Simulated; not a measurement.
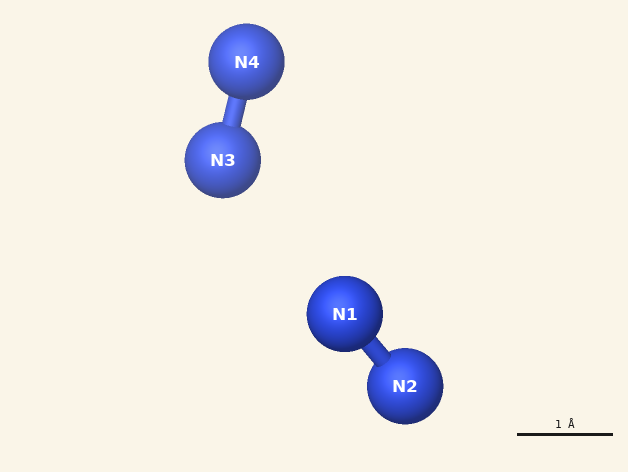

Atoms carry their numbers in the input. The geometry was computed by an optimisation with PBE0-D4/def2-TZVP. No frequency run is at hand to confirm it as a minimum.

List the bonds and their lengths.

| bond | length (Å) | order |
| --- | --- | --- |
| N1–N2 | 1.089 | triple |
| N3–N4 | 1.089 | triple |

The PBE0-D4/def2-TZVP relaxation behind this (4 atoms in its input) took 20 s of wall time on 2 threads of Arm Neoverse V1. The host was shared, and the program was a development build.
